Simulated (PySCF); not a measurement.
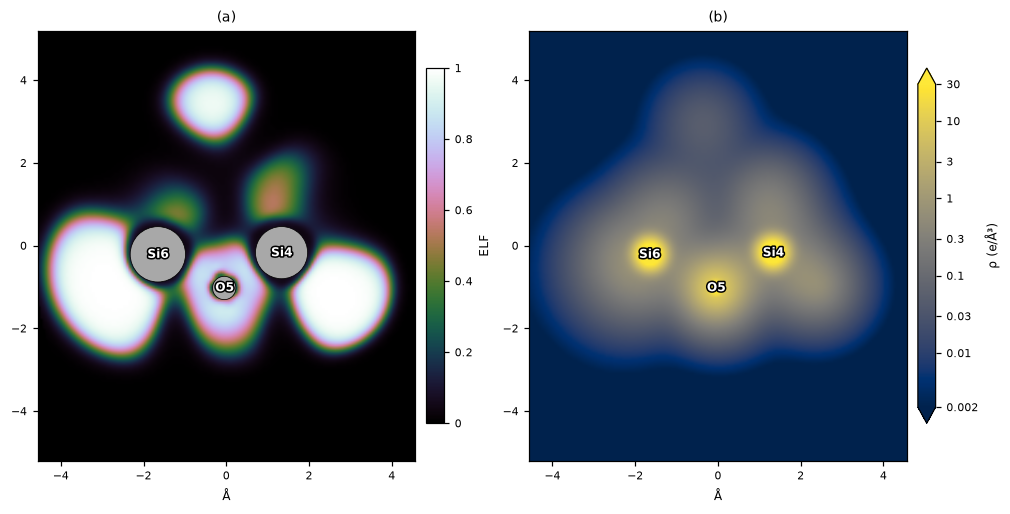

Figure 1: H5O3Si3 (SMILES O1[SiH]O[SiH2]O[SiH2]1) (charge −1). (a) ELF; (b) total electron density on the plane of atoms Si4, O5 and Si6. Grey discs cover the atomic cores in the ELF map.

Geometry: PBE0-D3(BJ)/def2-SVP.

Method: PBE0/aug-pcSseg-2, SCF density, gas phase, non-relativistic (PySCF).

```xyz
11

O     0.9619   -1.3710    0.7672
Si   -0.4149   -0.7120    1.3347
O    -1.2059    0.1651    0.1501
Si   -0.5415    0.6595   -1.3044
O     0.8297   -0.1539   -1.6355
Si    2.0511   -0.4928   -0.3596
H    -1.3657   -1.7854    1.7862
H    -0.1946    0.2045    2.5048
H    -0.3480    2.1475   -1.2315
H    -1.5772    0.3982   -2.3624
H     1.8378    0.9118    0.3608
```

**What does the map show?**

The section cuts through Si and O sites.
Si–O (1.63 Å): ρ is about 1.3 e/Å³ halfway; the ELF peaks at about 0.85 between the atoms: a polar covalent bond.
Si–O (1.80 Å): the density is about 0.84 e/Å³ at the midpoint; the ELF peaks at about 0.85 between the atoms; a shared but strongly polarised pair.
The ELF also peaks beside O5 and Si6, away from the bonds: lone-pair regions.

The PBE0/aug-pcSseg-2 NMR shielding run behind this (11 atoms in its input) took 2.2 min on one thread of Arm Neoverse V1, with a peak memory of 2 GiB. The host was shared with other jobs.
